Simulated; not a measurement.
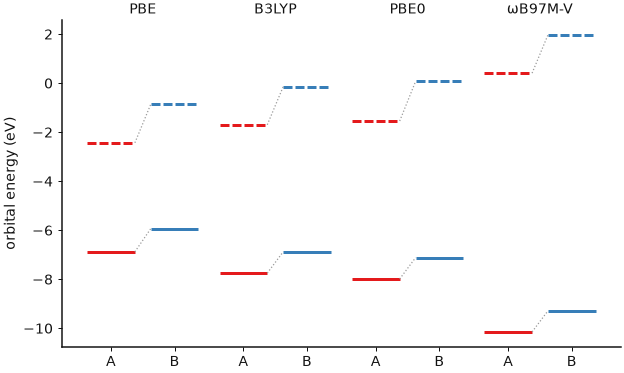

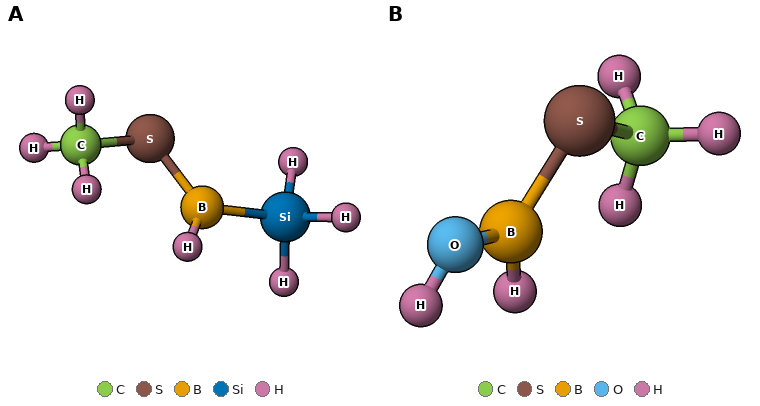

One change: A, CH₇BSSi (SMILES CSB[SiH3]), becomes B, CH₅BOS (SMILES CSBO). SiH₃ on B is replaced by OH. HOMO (solid) and LUMO (dashed) computed in def2-TZVPP at PBE0-D4/def2-TZVP geometries, both minima by their frequencies, gas phase. Empty levels above zero depend strongly on the basis.

Question: What does the change do to HOMO and LUMO?

Answer: PBE: the HOMO rises by 0.95 eV, the LUMO rises by 1.57 eV, and the separation goes from 4.45 to 5.07 eV. B3LYP: the HOMO rises by 0.87 eV, the LUMO rises by 1.55 eV, and the separation goes from 6.05 to 6.73 eV. PBE0: the HOMO rises by 0.87 eV, the LUMO rises by 1.61 eV, and the separation goes from 6.45 to 7.19 eV. ωB97M-V: the HOMO rises by 0.86 eV, the LUMO rises by 1.56 eV, and the separation goes from 10.56 to 11.26 eV.

Question: Do the functionals agree on the effect?

Answer: They agree on the direction for both levels; the HOMO shift lies between 0.86 and 0.95 eV and the LUMO shift between 1.55 and 1.61 eV, while the separations themselves differ by up to 6.2 eV between functionals.

Caveats: one conformer of each flexible molecule.
